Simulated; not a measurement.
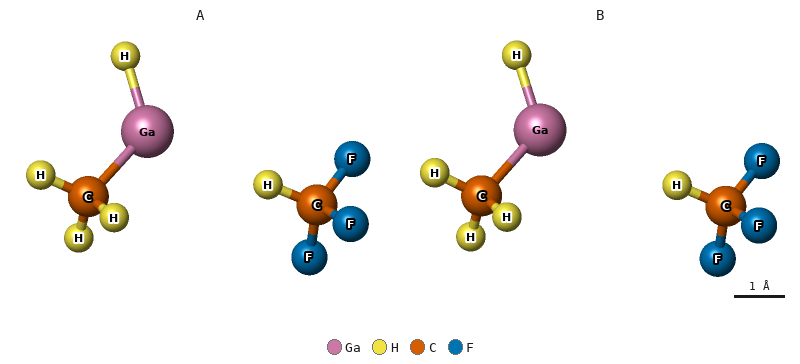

Two geometries of C2H5F3Ga (multiplicity 2), drawn at one scale. One is the start of a relaxation, the other its converged end. A ball-and-stick model, seen at a tilt.

Method: UKS PBE/def2-SVP. Settings: collinear spin; force threshold 0.03 eV/Å; at most 50 steps.

Which of the two is the end point?

Structure B is the relaxed one. The run was meant to prepare an end point of a later path (reaction) calculation, from a guessed geometry; whether the relaxed structure still is that end point isn't judged here. After 3 geometry steps the energy has fallen by 1.41 kJ/mol. The largest force component goes from 0.19 to 0.01 eV/Å. An F atom moves most after the best rigid fit: 0.21 Å. By element the largest moves are F 0.21 Å, H 0.20 Å, C 0.19 Å, Ga 0.16 Å. Near-neighbour distances that change, for instance: Ga–H 1.621 → 1.616 Å. Among the angles between lasting bonds that change: Ga–C–H 113.3° → 110.9°.

Limits of the set-up: the start holds two separate molecules, 2.8 Å apart at their closest, whose relative position is a soft coordinate and is computed without a dispersion correction.

Run time: the PBE/def2-SVP relaxation behind this (11 atoms in its input) took 11 s of wall time on 4 threads of Arm Neoverse V1, with a peak memory of 0.21 GiB. Launch command: `dft run input.yaml --threads 4 --pin off --max-ram 5120MiB --backend cpu --events-out ev --progress --plain --runs-dir out`. The host was shared, and the program was a development build.
